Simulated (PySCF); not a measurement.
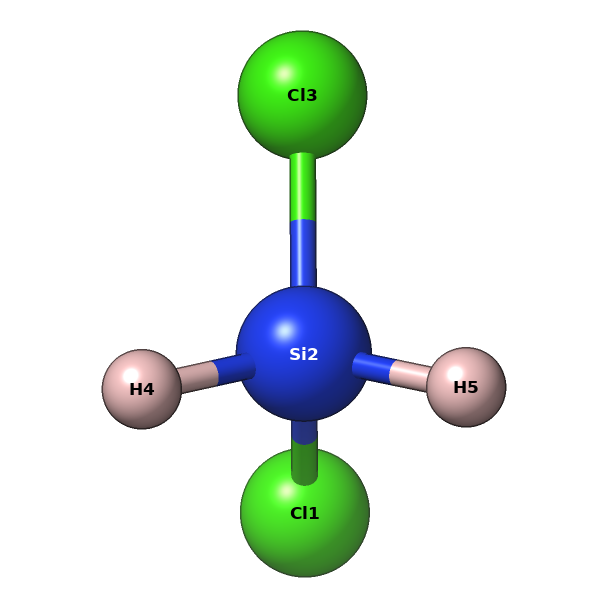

The geometry was computed by an optimisation with GFN2-xTB. No frequency run is at hand to confirm it as a minimum. Properties computed with B3LYP/pcJ-1 indirect spin-spin coupling, non-relativistic, gas phase (PySCF 2.14.0). Isotopes: 1H, 29Si.

Give the spin–spin coupling constants of these pairs, with the number of bonds between them: Si2/H4, Si2/H5, H4/H5.

| pair | bonds apart | J (Hz) |
| --- | --- | --- |
| Si2, H4 | 1 | −289.7 |
| Si2, H5 | 1 | −289.6 |
| H4, H5 | 2 | 27.1 |

The geometry is semi-empirical. Around Si such bond lengths and angles can be off by a tenth of an ångström or more and by several degrees, and values that hang on the shape move with them.

Cost: the B3LYP/pcJ-1 indirect spin-spin coupling run behind this (5 atoms in its input) took 5.2 s of wall time on one thread (processor not recorded).
